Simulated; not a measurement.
# C3H12OSi2: what the fields show

The calculation's input:

```
crystal:
  periodic: [false, false, false]
  atoms:
    - { symbol: C, position_ang: [-1.6378, -1.5029, -0.2934] }
    - { symbol: C, position_ang: [-0.5728, -1.0656, 0.6551] }
    - { symbol: C, position_ang: [0.7304, -0.6913, -0.0428] }
    - { symbol: O, position_ang: [1.261, -1.8004, -0.8341] }
    - { symbol: Si, position_ang: [0.7975, 0.9722, -0.9643] }
    - { symbol: Si, position_ang: [0.5608, 2.6845, 0.6087] }
    - { symbol: H, position_ang: [-1.3657, -2.3013, -0.9308] }
    - { symbol: H, position_ang: [-2.5359, -1.7407, 0.2541] }
    - { symbol: H, position_ang: [-1.97, -0.6094, -0.9124] }
    - { symbol: H, position_ang: [-0.9159, -0.2475, 1.3247] }
    - { symbol: H, position_ang: [-0.3997, -1.9256, 1.3314] }
    - { symbol: H, position_ang: [1.5406, -0.5881, 0.775] }
    - { symbol: H, position_ang: [1.1775, -2.5685, -0.2712] }
    - { symbol: H, position_ang: [2.0704, 1.1612, -1.6382] }
    - { symbol: H, position_ang: [-0.3028, 1.0332, -1.9502] }
    - { symbol: H, position_ang: [-0.73, 2.5601, 1.3425] }
    - { symbol: H, position_ang: [1.6612, 2.6163, 1.6202] }
    - { symbol: H, position_ang: [0.5936, 4.0251, -0.0224] }
basis:
  gaussian: { orbitals: "6-31G" }
hamiltonian:
  xc: cam_b3lyp
  dispersion: d4
relax:
  f_tol: 0.02
  max_steps: 50
output:
  orbitals: {}
```

Command:

```sh
dft run input.yaml --threads 2 --pin off --max-ram 3072MiB --backend cpu --events-out ev --progress --plain --runs-dir out
```

The fields are those of the run's last geometry, not of the input's.

Method: RKS CAM-B3LYP-D4/6-31G.

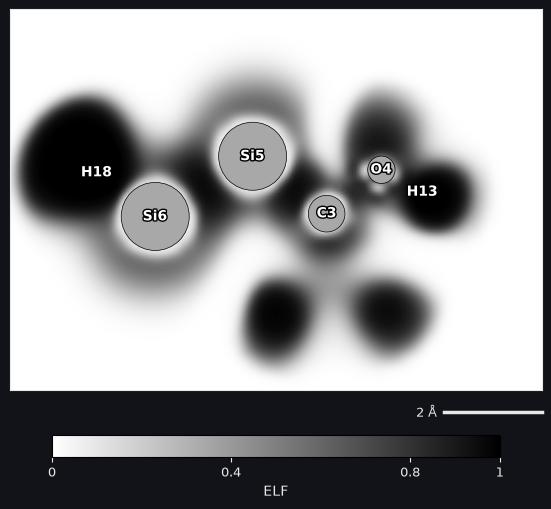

Figure 1. ELF on the plane of atoms Si5, Si6 and H18. Grey discs cover the atomic cores.

> What do the fields say about this system?

- The section cuts through C, O, Si and H sites.
- C–O (1.46 Å): the ELF peaks at about 0.85 between the atoms (a polar covalent bond).
- C–Si (1.93 Å): the ELF peaks at about 0.95 between the atoms: a shared electron pair.
- Si–Si (2.36 Å): the ELF peaks at about 0.95 between the atoms (a shared electron pair).
- O–H (0.98 Å): the ELF climbs to about 1 towards the hydrogen, as it does in any bond to H (a covalent bond by its length).
- Si–H (1.50 Å): the ELF climbs to about 1 towards the hydrogen.
- The ELF also peaks beside O4, away from the bonds: lone-pair regions.

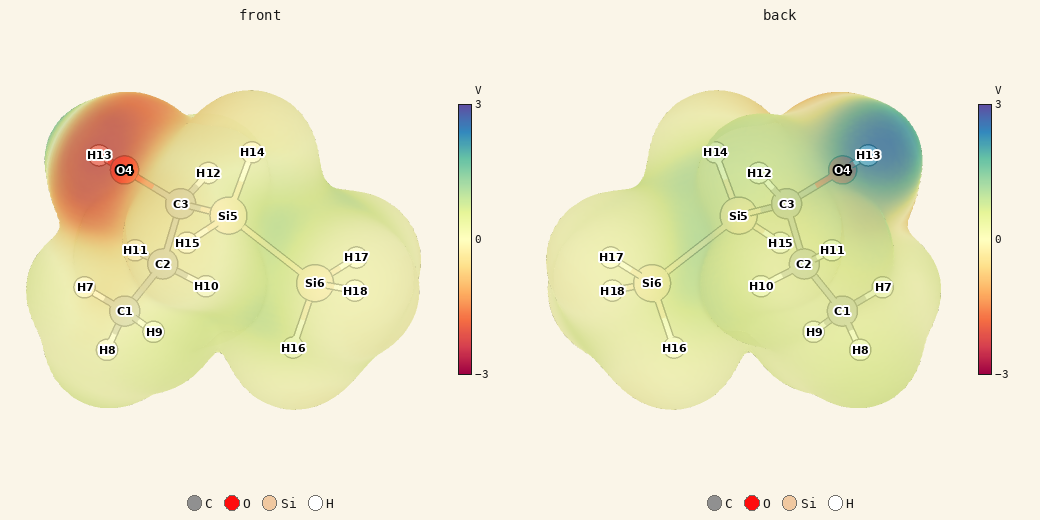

Figure 2. The molecular electrostatic potential painted on the density surface at 0.002 e/bohr³, seen from the front and from behind; the colour scale runs from red (negative) to blue (positive).

> Which sites attract a positive test charge, and which a negative one?

A positive charge is drawn to the negative regions and a negative charge to the positive ones. The most negative region (about −2.0 V, or −46 kcal/mol for a unit charge) lies over O4, the most positive (about +2.3 V, or +53 kcal/mol for a unit charge) over H13. O4 is a likely acceptor of a hydrogen bond.

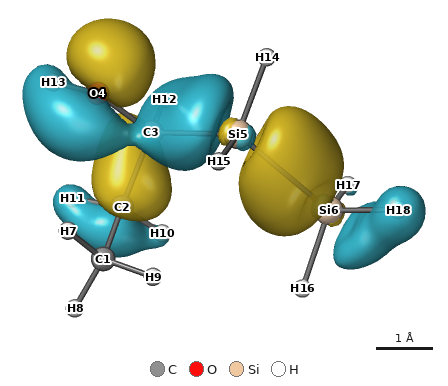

Figure 3. The HOMO at ±0.1 Å⁻³ᐟ² (yellow and cyan are the two phases), seen across its widest extent.

> Where does this orbital lie, and at what energy?

It lies mainly on O4 (about 40 %), Si5 (about 15 %), C3 (about 15 %), Si6 (about 15 %) and C2 (about 10 %). Its energy is −9.11 eV.

Cost: the CAM-B3LYP-D4/6-31G relaxation behind this (18 atoms in its input) took 62 s (wall time) on 2 threads of Intel Xeon Platinum 8488C (Sapphire Rapids), with a peak memory of 0.32 GiB. The host was shared, and the program was a development build.
